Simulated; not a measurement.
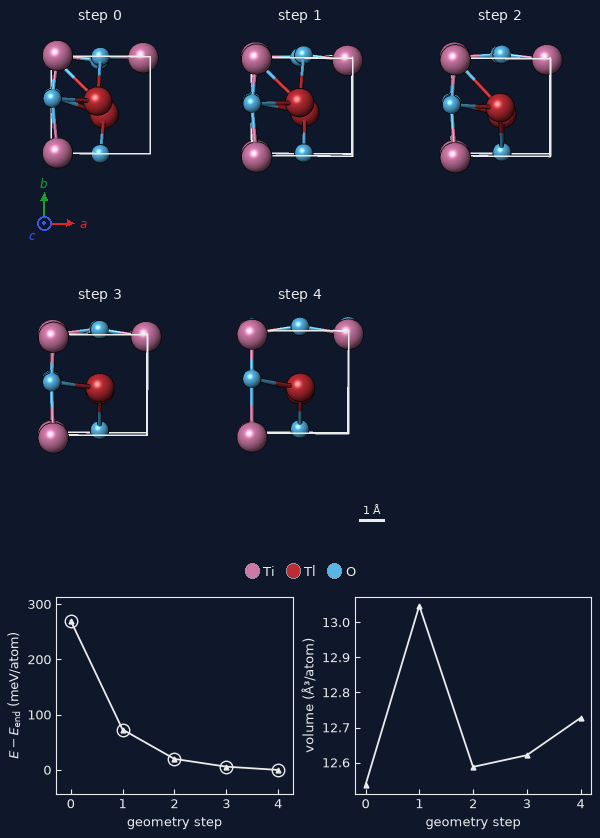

Frames of a relaxation of solid TiTlO3 (a generated structure, set up in P1) (coarse preliminary run), marked on the history of the run. A ball-and-stick model of the cell of the calculation, seen along the c axis.

Theory: DFT PBE, scalar-relativistic, plane waves, PAW.

Input
```yaml
crystal:
  lattice:
    - [-0.0116561736, 4.0056926018, -0.0131909599]
    - [0.0337862864, -0.0131909599, 3.9424322689]
    - [7.9390985717, -0.0233123473, 0.0675725728]
  atoms:
    - { symbol: Ti, position: [0.0626084698, 0.0039737744, 0.0012298279] }
    - { symbol: Ti, position: [-0.0708702496, -0.0119112773, 0.5141974133] }
    - { symbol: Tl, position: [0.5334263393, 0.407646024, 0.2608811956] }
    - { symbol: Tl, position: [0.4692535198, 0.5397244184, 0.7700768968] }
    - { symbol: O, position: [-0.0291365935, 0.9832669043, 0.2234477801] }
    - { symbol: O, position: [1.030276335, -0.0227090623, 0.7292731296] }
    - { symbol: O, position: [0.4832244338, -0.0434484863, 0.0163547019] }
    - { symbol: O, position: [0.4967213249, -0.0024239466, 0.512651228] }
    - { symbol: O, position: [0.010410166, 0.5638940239, 0.0046634618] }
    - { symbol: O, position: [1.0140862543, 0.5819876276, 0.467224365] }
basis:
  ecutwfc: 420
kpoints:
  mp_grid: { grid: [6, 6, 4] }
hamiltonian:
  xc: pbe
scf:
  occupations: { method: gaussian, width: 0.2 }
  lower_state_search: "off"
output:
  forces: true
  stress: true
  eigenvalues: true
relax:
  adjacent_minimum: "off"
  f_tol: 0.025
  max_steps: 60
  cell: { stress_tol: 0.25 }
```

Launched with:
```bash
dft run input.yaml --threads 1 --pin off --max-ram 2048MiB --backend cpu --events-out ev --progress --plain --runs-dir out
```

> Describe the path.

The run was cut off at its time limit before the relaxation converged, so the last structure is only a point on the way. The energy falls by 270 meV per atom in 4 geometry steps. The largest force component goes from 5.4 to 0.28 eV/Å. The pressure goes from 16.36 to 0.07 GPa. The largest move relative to the cell is that of Tl4, 0.45 Å roughly along [1 −3 −1]. By element the largest moves are Tl 0.45 Å, O 0.35 Å, Ti 0.31 Å. The volume changes by +1.5 %, with a 4.006 → 3.915 Å (−2.3 %), b 3.943 → 4.156 Å (+5.4 %), c 7.939 → 7.824 Å (−1.5 %), α 89.0° → 89.6°, β 90.3° → 90.0°, γ 90.4° → 90.1°. Some distances before and after: Tl4–O6 2.488 → 3.130 Å, Tl4–O7 2.576 → 3.177 Å, Tl4–O6 (another image) 3.189 → 2.605 Å, Tl4–O8 2.706 → 3.136 Å. Among the angles between lasting bonds that change: Ti2–O10–Ti2 150.3° → 177.1°, O10–Ti2–O10 150.3° → 177.1°, O5–Ti2–O10 74.9° → 97.5°. The space group stays P1 (No. 1). The run took 7.1 min on 1 thread of Arm Neoverse V1, with other jobs on the host, peak memory 0.64 GiB. From step 0 to 1: O10 moves most (0.20 Å), volume +4.1 %, energy −197 meV per atom. From step 1 to 2: Tl4 moves most (0.20 Å), volume −3.5 %, energy −53.2 meV per atom. From step 2 to 3: Tl4 moves most (0.11 Å), volume +0.3 %, energy −14.0 meV per atom. From step 3 to 4: Tl4 moves most (0.16 Å), volume +0.8 %, energy −5.9 meV per atom.

```tsv
step	E − E(0), meV/atom	largest force component, eV/Å	pressure, GPa	volume, Å³/atom
0	0.00	5.3653	16.36	12.536
1	-197.05	1.9333	2.71	13.047
2	-250.22	0.7049	3.12	12.588
3	-264.25	0.2896	1.32	12.621
4	-270.19	0.2797	0.07	12.727
```
